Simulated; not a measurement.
Single-point calculation, with input and output: C4H11N

C4H11N, SMILES CCNCC, computed with RPA (PBE)/6-31G*, RKS.

The geometry comes from this level: PBE0-D4/def2-TZVP.

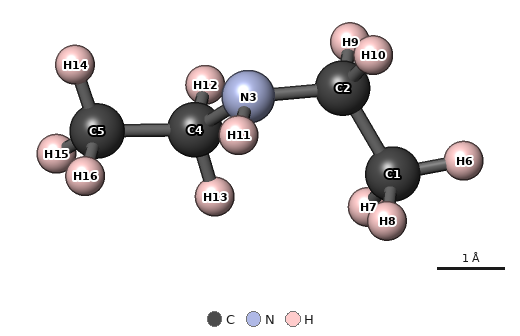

**Figure 1.** The input geometry (ball-and-stick view, seen at a tilt; atoms are numbered from 1 in the order of the input).

Input file:
```yaml
crystal:
  periodic: [false, false, false]
  atoms:
    - {symbol: C, position_ang: [-1.712740, -0.492820, -1.206840]}
    - {symbol: C, position_ang: [-0.604440, -1.273510, -0.509700]}
    - {symbol: "N", position_ang: [0.101250, -0.585120, 0.552340]}
    - {symbol: C, position_ang: [0.853390, 0.582430, 0.142670]}
    - {symbol: C, position_ang: [1.608300, 1.172020, 1.315590]}
    - {symbol: H, position_ang: [-2.204300, -1.110860, -1.962930]}
    - {symbol: H, position_ang: [-1.330400, 0.399090, -1.708010]}
    - {symbol: H, position_ang: [-2.475540, -0.174780, -0.489710]}
    - {symbol: H, position_ang: [0.140650, -1.589020, -1.248970]}
    - {symbol: H, position_ang: [-1.021550, -2.193680, -0.088140]}
    - {symbol: H, position_ang: [-0.543140, -0.336010, 1.294140]}
    - {symbol: H, position_ang: [1.562990, 0.261850, -0.629140]}
    - {symbol: H, position_ang: [0.231330, 1.368130, -0.318190]}
    - {symbol: H, position_ang: [2.272190, 0.426980, 1.758390]}
    - {symbol: H, position_ang: [2.203880, 2.033190, 1.004770]}
    - {symbol: H, position_ang: [0.918100, 1.512110, 2.093740]}
basis:
  gaussian:
    orbitals: 6-31G_st_-spherical.json
    fitting:
      mean_field: def2-universal-jkfit
      correlation: cc-pVQZ-rifit.json
hamiltonian:
  xc: {name: PBE}
correlation:
  method: rpa
```

Run on 1 thread of Arm Neoverse V2, 24 GiB of memory available, shared host.

Launch command:
```bash
dft run in.yaml --threads 1 --pin off --max-ram 3480MiB --events-out events.jsonl --progress --plain --runs-dir runs
```

What the program printed:
```
Functional definition: PBE
  name "PBE"
  parameter kappa = 0.804
  parameter beta = 0.06672455060314922
  exchange = pbe_x(kappa = kappa, mu = beta*pi^2/3)
  correlation = pbe_c(beta = beta)
575 factors; integrals over basis functions are off by at most 5.4e-2 eV
1265 factors; integrals over basis functions are off by at most 7.6e-3 eV
mean field evaluation 1: about -5796.0704 eV, gradient 7.3e1 eV
mean field evaluation 2: about -5796.0651 eV, gradient 7.3e1 eV
mean field evaluation 4: about -5808.7395 eV, gradient 1.3e1 eV
mean field evaluation 8: about -5809.0914 eV, gradient 7.9e-2 eV
mean field evaluation 16: about -5809.0926 eV, gradient 5.3e-6 eV
mean field -5809.09264185 eV, -213.4802170436 hartree, gradient 5.3e-6 eV, S^2 0.000000; 0 other end points of the search recorded, 0 dependent functions left out
5 core orbitals not correlated: weight in the atoms' cores, before any rotation towards them, 1.000 or more for the frozen orbitals, at most 0.000 for the correlated occupied ones
reference -5776.41187055 eV, -212.2792208501 hartree; 16, 16 occupied and 71, 71 virtual orbitals, 1265 factors
Total energy: -5806.83379301 eV, -213.3972058798 hartree
```

Key numbers:

```json
{"quantity": "outcome", "value": "converged"}
{"quantity": "total energy", "value": "−213.397206 hartree"}
{"quantity": "SCF energy", "value": "−213.480218 hartree"}
{"quantity": "correlation energy", "value": "−1.117985 hartree"}
{"quantity": "basis functions", "value": "92"}
{"quantity": "SCF solution under orbital rotations", "value": "stable"}
{"quantity": "wall time", "value": "4.5 s"}
{"quantity": "peak memory", "value": "0.19 GiB"}
```
